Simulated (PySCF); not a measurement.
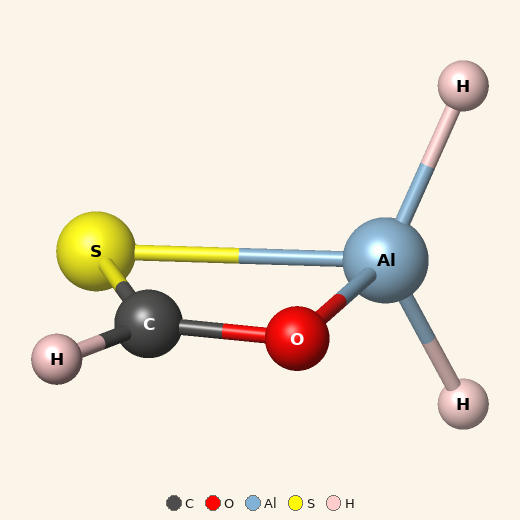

(Drawn from a calculation with PySCF.)

A ball-and-stick model of a molecule. Every bond is drawn as one stick, whatever its order.

What is the molecular formula?

CH₃AlOS, 7 atoms: 1 carbon, 3 hydrogen, 1 aluminium, 1 oxygen and 1 sulfur.

What is the point group of this geometry?

Cs.

How many atoms are distinct by symmetry?

6: 1 C, 1 O, 1 Al, 1 S, 2 H, 1 H.

Count the bonded pairs by element.

2 Al–H, 1 C–O, 1 Al–O, 1 C–S, 1 Al–S, 1 C–H. Sticks follow a distance rule.

The PBE0-D4/def2-TZVP run behind this (7 atoms in its input) took 51 s (wall time) on 2 threads of AMD EPYC 7B13. The host was shared, so the time is rough.
